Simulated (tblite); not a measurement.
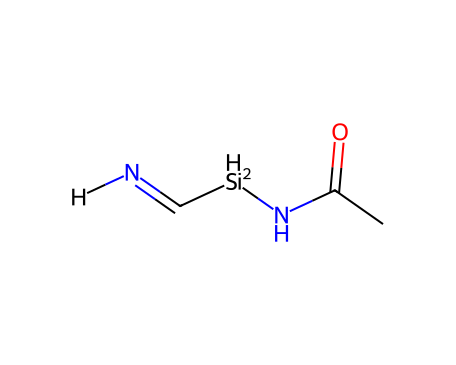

The picture comes from a calculation with tblite.

Skeletal drawing of a molecule.

**Transcribe the drawing into SMILES.**

[H]/N=C/[SiH2]NC(C)=O

**Give the formula, hydrogens included.**

C3H8N2OSi.

Time and hardware: the GFN2-xTB harmonic vibrations run behind this (15 atoms in its input) needed 0.74 s on one thread of Arm Neoverse N1, with a peak memory of 0.18 GiB. The host was shared with other jobs.
